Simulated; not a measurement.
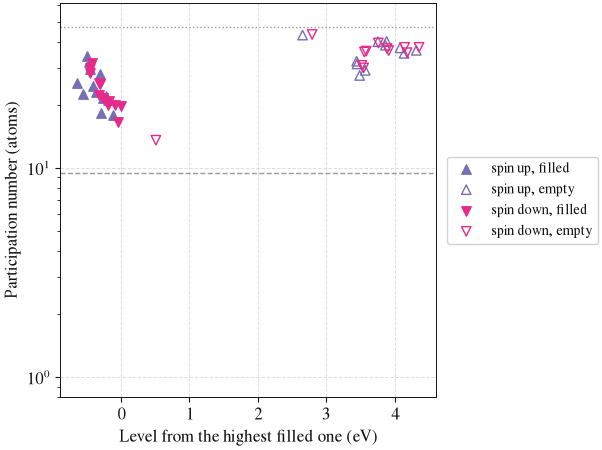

Levels near the gap of a 47-atom cell against the number of atoms over which each spreads (dotted: all atoms; dashed: a fifth of them). Host Cu₂O with Li on a site of Cu and a vacancy of Cu.

System: Cu30LiO16 (defect cell), 47 atoms in the cell.

Computed with an electronic-structure code: DFT, HSE06, PAW, plane waves, one k point, (0.25, 0.25, 0.25), 420 eV cutoff, Fermi-Dirac smearing of 0.01 eV.

Which of these levels are localised (under the dashed line)?

Answer. No level is localised: every one shown spreads over more than a fifth of the cell's atoms.

What is the spin state?

Answer. The cell's moment is 1.0 μB.

How far apart are the highest filled and the lowest empty level?

Answer. The lowest empty level lies 0.51 eV above the highest filled one.

One k point in a finite cell, so levels carry errors of tenths of an eV.

Timing: the HSE06 single point behind this (47 atoms in its input) took 77 s on one NVIDIA H100 GPU, with 4 threads of AMD EPYC 7R13. The host was shared, and the program was a development build.
